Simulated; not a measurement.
# Layer-resolved density of states of C/Ni(111)

The density of states of C/Ni(111), projected onto the atoms of each layer (PBE, 6 × 6 k-points in the plane). Symbols along the top name the layers, the dashed line is the Fermi level. The brightest or darkest 1 % of values share one colour.

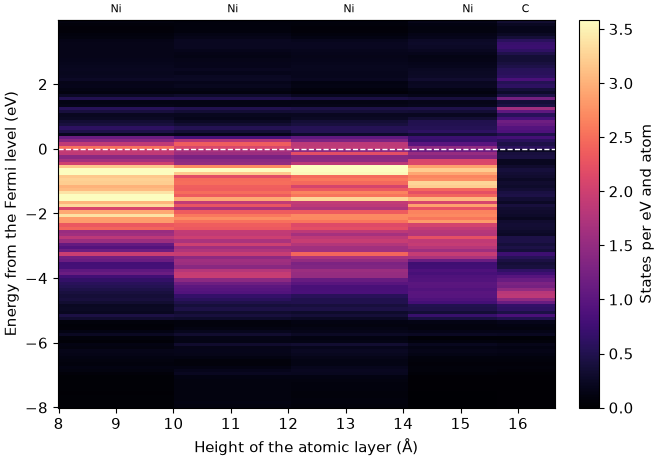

The filled C states in this window gather around −4.4 eV: 50 % of them lie within 0.75 eV of it. Within 1 eV of the Fermi level the Ni layer at 9.0 Å has the most states, 1.77 per eV and atom, and the C layer at 16.1 Å (one atom a cell, where full layers have four) the fewest, 0.54. There is one C atom to 21.5 Å² of surface. C sits on the upper face alone, in fcc hollows; whether it would rather sit elsewhere isn't told here. The lower face is bare.

Values given without a source come from calculations.

The run (relaxation of atoms and DOS, PBE, spin-polarised, Ni16C, 17 atoms, k-mesh 6×6×1, cutoff 420 eV) took 7.7 min on 4 threads of Arm Neoverse V1, shared host.
